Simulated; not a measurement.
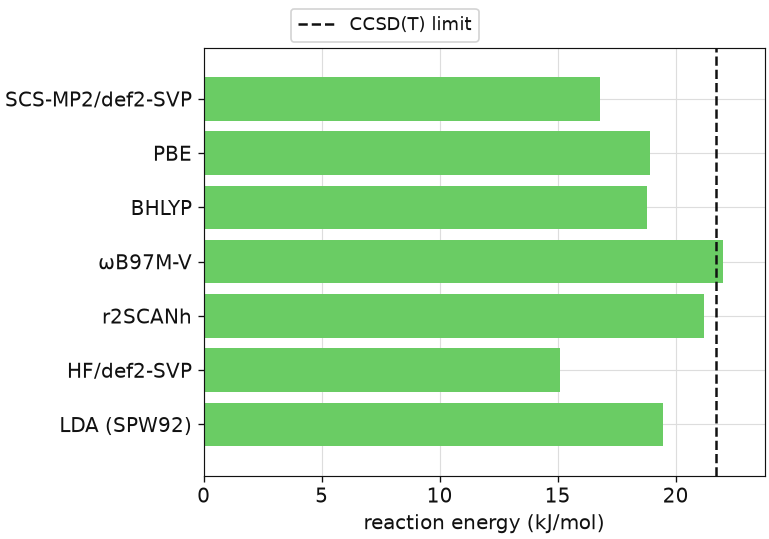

Electronic reaction energy of C₂H₈B₂ (BBCC) + BNH₃Br (NBBr) → CH₅BBrN (CNBBr) + CH₆B₂ (BBC) (SMILES in brackets) at several levels (functionals in def2-TZVPP unless a basis is named), isolated molecules at PBE0-D4 triple-zeta geometries, minima by their frequencies, no zero-point or thermal terms. The line is frozen-core CCSD(T) at the basis limit (MP2 extrapolated from triple and quadruple zeta, plus CCSD(T) less MP2 in a smaller set). No dispersion term is added to PBE, BHLYP and r2SCANh. The distance of SCS-MP2/def2-SVP and HF/def2-SVP to the limit includes basis error.

Question: What do zero-point energy and temperature add?

Answer: Zero-point change −1.1 kJ/mol; at 298.15 K and 1 bar the CCSD(T) limit plus thermal terms gives an enthalpy of reaction of 21.5 and a free energy of 21.0 kJ/mol (harmonic PBE0-D4 modes, ideal gas).

Question: Give the values.

Answer:
```csv
level,kJ/mol,less CCSD(T) limit
SCS-MP2/def2-SVP,16.8,−4.9
PBE,18.9,−2.8
BHLYP,18.8,−2.9
ωB97M-V,22.0,0.3
r2SCANh,21.2,−0.5
HF/def2-SVP,15.1,−6.6
LDA (SPW92),19.5,−2.2
CCSD(T) limit,21.7,0.0
```

Caveats: no scalar relativity up to krypton; outer-core shells are correlated without core-valence functions, which makes the correlated values less sure; one conformer of each flexible molecule.
